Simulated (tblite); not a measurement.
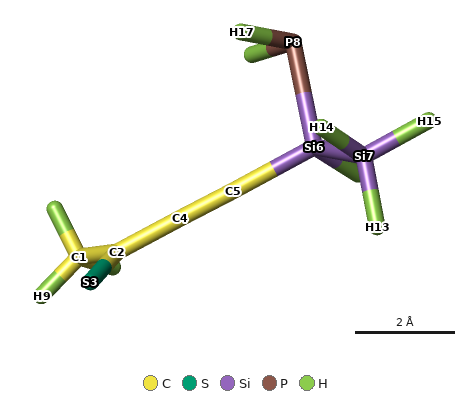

**Figure 1.** The structure as given in the input (stick view, seen at a tilt; atoms are numbered from 1 in the order of the input).

Geometry relaxation, with input and output: C4H9PSSi2

System: C4H9PSSi2.
Method: GFN2-xTB geometry optimisation, gas phase (tblite 0.8.0).

It belongs to a series of runs on one base structure; here: O replaced by S.

### Log
```
step      E/eV     max force
  0    -606.00176    2.100
  1    -606.02776    3.009
  2    -606.09498    0.412
  3    -606.10948    0.352
  4    -606.12144    0.394
  5    -606.13132    0.231
  6    -606.13899    0.189
  7    -606.14331    0.148
  8    -606.14566    0.131
  9    -606.14745    0.131
 10    -606.14946    0.132
 11    -606.15180    0.133
 12    -606.15366    0.099
 13    -606.15459    0.064
 14    -606.15504    0.049
 15    -606.15539    0.055
 16    -606.15574    0.061
 17    -606.15605    0.046
 18    -606.15627    0.035
 19    -606.15645    0.032
 20    -606.15661    0.034
 21    -606.15674    0.034
 22    -606.15682    0.021
 23    -606.15687    0.020
 24    -606.15693    0.022
 25    -606.15700    0.028
 26    -606.15709    0.030
 27    -606.15718    0.026
 28    -606.15726    0.024
 29    -606.15735    0.030
 30    -606.15745    0.034
 31    -606.15755    0.036
 32    -606.15765    0.028
 33    -606.15775    0.023
 34    -606.15787    0.032
 35    -606.15803    0.045
 36    -606.15825    0.048
 37    -606.15851    0.039
 38    -606.15875    0.032
 39    -606.15895    0.028
 40    -606.15911    0.029
 41    -606.15932    0.036
 42    -606.15962    0.053
 43    -606.16004    0.065
 44    -606.16049    0.062
 45    -606.16086    0.048
 46    -606.16111    0.049
 47    -606.16128    0.042
 48    -606.16144    0.046
 49    -606.16168    0.049
 50    -606.16204    0.039
 51    -606.16230    0.035
 52    -606.16248    0.027
 53    -606.16266    0.040
 54    -606.16286    0.040
 55    -606.16305    0.030
 56    -606.16320    0.036
 57    -606.16333    0.029
 58    -606.16344    0.028
 59    -606.16346    0.026
 60    -606.16354    0.016
 61    -606.16357    0.012
 62    -606.16363    0.019
 63    -606.16370    0.026
 64    -606.16381    0.030
 65    -606.16390    0.024
 66    -606.16395    0.017
 67    -606.16399    0.014
 68    -606.16406    0.022
 69    -606.16414    0.025
 70    -606.16424    0.026
 71    -606.16431    0.024
 72    -606.16436    0.024
 73    -606.16442    0.025
 74    -606.16451    0.023
 75    -606.16459    0.025
 76    -606.16467    0.029
 77    -606.16475    0.025
 78    -606.16485    0.027
 79    -606.16497    0.020
 80    -606.16507    0.020
 81    -606.16517    0.023
 82    -606.16528    0.036
 83    -606.16544    0.039
 84    -606.16563    0.031
 85    -606.16556    0.083
 86    -606.16596    0.037
 87    -606.16609    0.032
 88    -606.16645    0.023
 89    -606.16652    0.023
 90    -606.16668    0.019
 91    -606.16676    0.019
 92    -606.16687    0.018
 93    -606.16695    0.022
 94    -606.16703    0.021
 95    -606.16712    0.017
 96    -606.16722    0.018
 97    -606.16728    0.016
 98    -606.16733    0.029
 99    -606.16738    0.018
100    -606.16747    0.020
101    -606.16768    0.024
102    -606.16782    0.023
103    -606.16794    0.025
104    -606.16805    0.024
105    -606.16818    0.031
106    -606.16834    0.070
107    -606.16857    0.046
108    -606.16779    0.142
109    -606.16892    0.034
110    -606.16909    0.031
111    -606.16938    0.036
112    -606.16950    0.030
113    -606.16956    0.019
114    -606.16965    0.024
115    -606.16970    0.020
116    -606.16983    0.032
117    -606.16995    0.041
118    -606.17007    0.028
119    -606.17015    0.026
120    -606.17024    0.022
121    -606.17036    0.026
122    -606.17049    0.029
123    -606.17061    0.020
124    -606.17069    0.046
125    -606.17079    0.026
126    -606.17091    0.022
127    -606.17116    0.021
128    -606.17127    0.026
129    -606.17147    0.029
130    -606.17175    0.045
131    -606.17213    0.062
132    -606.17272    0.051
133    -606.17313    0.092
134    -606.17315    0.098
135    -606.17367    0.036
136    -606.17386    0.039
137    -606.17419    0.037
138    -606.17441    0.032
139    -606.17468    0.035
140    -606.17464    0.092
141    -606.17504    0.029
142    -606.17519    0.025
143    -606.17538    0.100
144    -606.17556    0.030
145    -606.17560    0.015
146    -606.17564    0.022
147    -606.17570    0.033
148    -606.17577    0.027
149    -606.17584    0.016
150    -606.17591    0.019
151    -606.17598    0.019
152    -606.17605    0.017
153    -606.17610    0.013
154    -606.17613    0.012
155    -606.17616    0.014
156    -606.17620    0.022
157    -606.17627    0.031
158    -606.17638    0.037
159    -606.17654    0.033
160    -606.17671    0.023
161    -606.17683    0.020
162    -606.17693    0.023
163    -606.17702    0.027
164    -606.17714    0.032
165    -606.17727    0.030
166    -606.17742    0.023
167    -606.17750    0.021
168    -606.17760    0.028
169    -606.17768    0.029
170    -606.17777    0.021
171    -606.17783    0.017
172    -606.17787    0.020
173    -606.17790    0.027
174    -606.17793    0.021
175    -606.17796    0.020
176    -606.17798    0.011
177    -606.17799    0.012
178    -606.17801    0.010
```

### Trajectory as extended XYZ (Å, eV, eV/Å), 6 of the 179 frames kept, from step=0 to step=178
```
17
Properties=species:S:1:pos:R:3:forces:R:3 step=0 energy=-606.00176
C     3.5853    0.6662   -0.3017   -0.4290  -0.2230   0.1010
C     2.5226   -0.2789   -0.7928   -0.8310  -0.3820  -0.1110
S     2.7779   -1.4146   -1.9797   -0.0640   0.6750   0.6860
C     1.2012   -0.1867   -0.2292    1.9840   0.0810  -0.6850
C     0.0966   -0.1197    0.2556   -0.7450  -0.0490   0.5280
Si   -1.6339   -0.0164    0.9520    0.4940  -0.1940   0.2040
Si   -2.9484   -1.7077    0.1274   -0.4740  -0.5810  -0.2580
P    -2.4097    1.9970    0.3973    0.0210   0.5850  -0.2960
H     4.5893    0.3131   -0.5388   -0.2080  -0.0110  -0.1320
H     3.4185    1.6434   -0.7686    0.0850  -0.1350   0.0700
H     3.4968    0.7903    0.7824   -0.0120   0.0300  -0.1550
H    -1.5697   -0.0634    2.4414    0.1730   0.1590  -0.2960
H    -2.4014   -3.0414    0.5098   -0.1920   0.4470  -0.1490
H    -3.0418   -1.6365   -1.3551   -0.0210  -0.0840   0.3970
H    -4.3310   -1.6123    0.6878    0.4400  -0.0620  -0.2180
H    -1.2778    2.7402    0.7797   -0.2740  -0.2960  -0.2980
H    -2.0814    1.9393   -0.9772    0.0550   0.0370   0.6120
17
Properties=species:S:1:pos:R:3:forces:R:3 step=36 energy=-606.15825
C     3.5590    0.6573   -0.2888   -0.0180  -0.0130  -0.0100
C     2.4847   -0.2621   -0.7651   -0.0060  -0.0010  -0.0080
S     2.7344   -1.3669   -1.9523   -0.0030   0.0050   0.0020
C     1.2178   -0.1586   -0.1839    0.0190   0.0120  -0.0020
C     0.1059   -0.1363    0.3086    0.0050  -0.0020   0.0120
Si   -1.6288   -0.0274    0.9535    0.0100   0.0410  -0.0230
Si   -2.9665   -1.7279    0.1024    0.0010  -0.0050  -0.0020
P    -2.4147    2.0228    0.4041    0.0000  -0.0230   0.0140
H     4.5319    0.2945   -0.6135   -0.0160   0.0220   0.0240
H     3.3969    1.6493   -0.7168   -0.0010  -0.0190   0.0240
H     3.5306    0.7551    0.7967    0.0180  -0.0080  -0.0340
H    -1.4434    0.0445    2.4123   -0.0070  -0.0030   0.0330
H    -2.4105   -3.0239    0.4847    0.0090  -0.0120  -0.0030
H    -3.0502   -1.6681   -1.3574   -0.0070  -0.0110  -0.0080
H    -4.3274   -1.6532    0.6368   -0.0090   0.0110  -0.0010
H    -1.2416    2.6881    0.7033    0.0030   0.0060  -0.0150
H    -2.0851    1.9250   -0.9346    0.0030  -0.0010  -0.0010
17
Properties=species:S:1:pos:R:3:forces:R:3 step=71 energy=-606.16431
C     3.5586    0.6303   -0.2706    0.0080  -0.0020  -0.0040
C     2.4554   -0.2439   -0.7619    0.0000  -0.0130   0.0080
S     2.6377   -1.2797   -2.0210    0.0080   0.0050  -0.0050
C     1.2138   -0.1559   -0.1278   -0.0100   0.0210  -0.0060
C     0.1158   -0.1247    0.3945   -0.0060  -0.0030  -0.0040
Si   -1.6321    0.0006    0.9963   -0.0020   0.0050  -0.0010
Si   -2.9286   -1.7172    0.1096    0.0010   0.0000  -0.0040
P    -2.3808    2.0450    0.3833   -0.0010   0.0030   0.0000
H     4.4832    0.3994   -0.7933    0.0060   0.0010   0.0010
H     3.3000    1.6765   -0.4443    0.0050  -0.0110   0.0190
H     3.6970    0.4982    0.8030   -0.0060   0.0060  -0.0150
H    -1.5072    0.0962    2.4615    0.0060  -0.0010  -0.0020
H    -2.3650   -3.0075    0.5034   -0.0120   0.0050   0.0030
H    -2.9739   -1.6602   -1.3528   -0.0020  -0.0050   0.0020
H    -4.3068   -1.6491    0.6013    0.0100  -0.0040   0.0030
H    -1.1515    2.6672    0.4833   -0.0040   0.0060   0.0040
H    -2.2227    1.8369   -0.9744    0.0010  -0.0130   0.0020
17
Properties=species:S:1:pos:R:3:forces:R:3 step=107 energy=-606.16857
C     3.6129    0.5660   -0.2006    0.0050  -0.0210  -0.0100
C     2.4786   -0.1755   -0.8214   -0.0180  -0.0160  -0.0080
S     2.6483   -1.0824   -2.1781    0.0020   0.0140  -0.0060
C     1.2256   -0.0905   -0.2094   -0.0210  -0.0090   0.0190
C     0.1201   -0.0680    0.2980    0.0150  -0.0040  -0.0090
Si   -1.6113    0.0238    0.9496   -0.0170  -0.0030  -0.0250
Si   -2.9327   -1.7260    0.1676    0.0100   0.0060   0.0100
P    -2.4767    2.0134    0.3207   -0.0160   0.0100  -0.0220
H     4.4977    0.4949   -0.8277    0.0070   0.0070  -0.0030
H     3.3422    1.6106   -0.0542    0.0060   0.0450  -0.0070
H     3.8340    0.1469    0.7813   -0.0020  -0.0200   0.0220
H    -1.4325    0.1667    2.4042    0.0030  -0.0080   0.0270
H    -2.4022   -3.0011    0.6444    0.0110  -0.0160   0.0030
H    -2.9853   -1.7629   -1.2946    0.0020  -0.0020   0.0000
H    -4.3038   -1.5953    0.6641   -0.0130  -0.0020  -0.0030
H    -1.2833    2.7029    0.3831    0.0240   0.0220   0.0000
H    -2.3384    1.7886   -1.0369    0.0020  -0.0040   0.0140
17
Properties=species:S:1:pos:R:3:forces:R:3 step=142 energy=-606.17519
C     3.6178    0.4311   -0.1111   -0.0020  -0.0060  -0.0090
C     2.4446   -0.0231   -0.9124   -0.0140   0.0070   0.0160
S     2.5715   -0.5097   -2.4732   -0.0030  -0.0060  -0.0210
C     1.1955   -0.0179   -0.2877   -0.0030   0.0110   0.0130
C     0.0972   -0.0210    0.2354   -0.0070  -0.0050  -0.0020
Si   -1.6224    0.0737    0.9151    0.0090  -0.0170   0.0100
Si   -2.9005   -1.7593    0.2667   -0.0040  -0.0110  -0.0080
P    -2.5003    2.0277    0.2011    0.0010   0.0060  -0.0090
H     4.5103    0.4570   -0.7307    0.0030   0.0140   0.0000
H     3.4243    1.4195    0.3072    0.0230  -0.0040  -0.0090
H     3.7787   -0.2516    0.7238    0.0000  -0.0090   0.0170
H    -1.4223    0.2703    2.3618    0.0010   0.0080   0.0150
H    -2.3410   -2.9622    0.8821   -0.0100  -0.0080  -0.0030
H    -2.9100   -1.9458   -1.1846    0.0060   0.0000  -0.0020
H    -4.2913   -1.6285    0.7074    0.0160   0.0060   0.0040
H    -1.3057    2.7204    0.2297    0.0000   0.0100   0.0080
H    -2.3535    1.7315   -1.1405   -0.0140   0.0050  -0.0200
17
Properties=species:S:1:pos:R:3:forces:R:3 step=178 energy=-606.17801
C     3.6479    0.3585   -0.1065   -0.0060  -0.0040   0.0010
C     2.4267    0.0549   -0.9072    0.0060   0.0040   0.0050
S     2.4789   -0.2546   -2.5181   -0.0010  -0.0020   0.0010
C     1.1948    0.0450   -0.2501    0.0010  -0.0010  -0.0020
C     0.1001    0.0218    0.2806    0.0000   0.0030  -0.0040
Si   -1.6295    0.0921    0.9344   -0.0020   0.0030   0.0000
Si   -2.8678   -1.7698    0.2858    0.0050  -0.0080   0.0000
P    -2.5475    1.9996    0.1440   -0.0040   0.0060   0.0000
H     4.5288    0.3439   -0.7430    0.0020  -0.0020   0.0000
H     3.5526    1.3385    0.3629   -0.0030  -0.0040  -0.0020
H     3.7607   -0.3767    0.6912    0.0020   0.0010  -0.0010
H    -1.4659    0.3325    2.3793    0.0010  -0.0020   0.0030
H    -2.3306   -2.9666    0.9333   -0.0030   0.0090  -0.0010
H    -2.8338   -1.9780   -1.1623    0.0040   0.0000   0.0000
H    -4.2693   -1.6273    0.6862    0.0030  -0.0030   0.0010
H    -1.3754    2.7302    0.1671   -0.0010  -0.0010   0.0010
H    -2.3777    1.6679   -1.1873   -0.0020   0.0020   0.0000
```

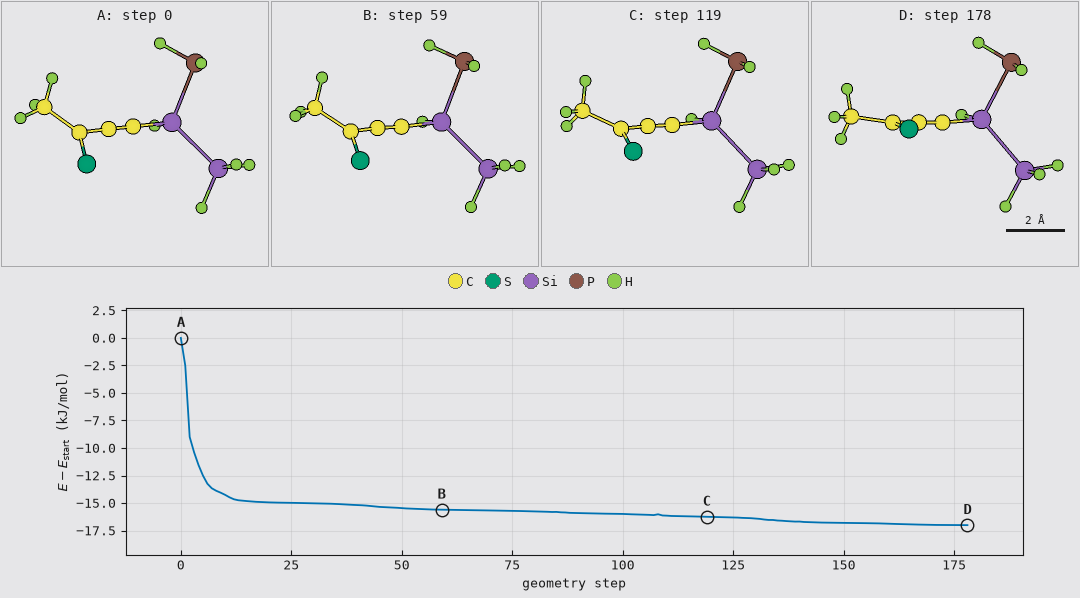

**Figure 2.** Frames of the relaxation (ball-and-stick view, seen at a tilt) above the curves, on which the letters mark them (steps are counted from 0).

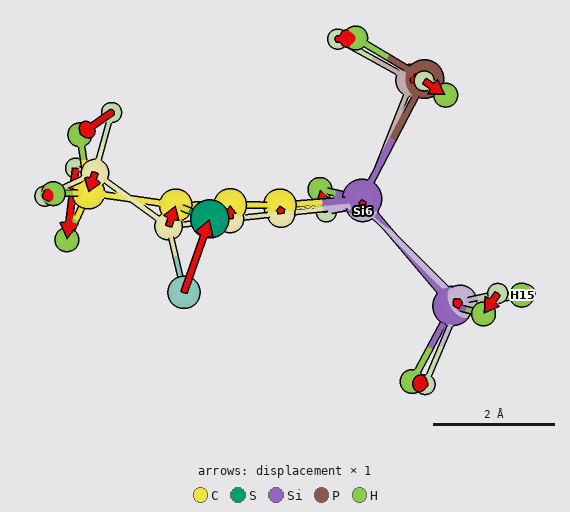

**Figure 3.** Start (faint) and end (solid) with the displacements as red arrows, at true length (ball-and-stick view, seen at a tilt). The two geometries are laid on each other by the best rigid fit. The atom that moves furthest after the best rigid fit is S3 (1.34 Å). Largest moves by element: S 1.34 Å, H 1.22 Å, C 0.37 Å, P 0.26 Å, Si 0.18 Å. Among the contacts that change: C2–C4 1.440 → 1.396 Å, Si6–Si7 2.295 → 2.328 Å, Si6–P8 2.228 → 2.260 Å, Si7–H13 1.491 → 1.463 Å. Among the angles that change: Si7–Si6–H12 111.1° → 117.6°, C5–Si6–H12 109.3° → 104.4°, C4–C5–Si6 178.2° → 173.9°. Over 178 geometry steps the energy falls by 17.0 kJ/mol. The largest force component goes from 2 to 0.009 eV/Å. (Atoms are counted from 1 in the order of the input.)

The run was set up as follows.

### Input file
```
{"job": {"kind": "relax", "xc": "GFN2-xTB", "basis": "xTB"}, "charge": 0, "multiplicity": 1}
C      3.585300     0.666200    -0.301700
C      2.522600    -0.278900    -0.792800
S      2.777900    -1.414600    -1.979700
C      1.201200    -0.186700    -0.229200
C      0.096600    -0.119700     0.255600
Si    -1.633900    -0.016400     0.952000
Si    -2.948400    -1.707700     0.127400
P     -2.409700     1.997000     0.397300
H      4.589300     0.313100    -0.538800
H      3.418500     1.643400    -0.768600
H      3.496800     0.790300     0.782400
H     -1.569700    -0.063400     2.441400
H     -2.401400    -3.041400     0.509800
H     -3.041800    -1.636500    -1.355100
H     -4.331000    -1.612300     0.687800
H     -1.277800     2.740200     0.779700
H     -2.081400     1.939300    -0.977200
```

The first line tells a small driver script what to run in tblite; the rest is the geometry in Å.

Run as:
```bash
OMP_NUM_THREADS=1 python <driver script> task.json out
```

### Results in brief

| quantity | value |
| --- | --- |
| outcome | converged |
| total energy | −606.1780 eV |
| hardware | 1 CPU thread, shared host |
| wall time | 3.3 s |
| peak memory | 0.18 GiB |

Hardware used: one thread of Arm Neoverse N1. The machine was shared with other jobs.
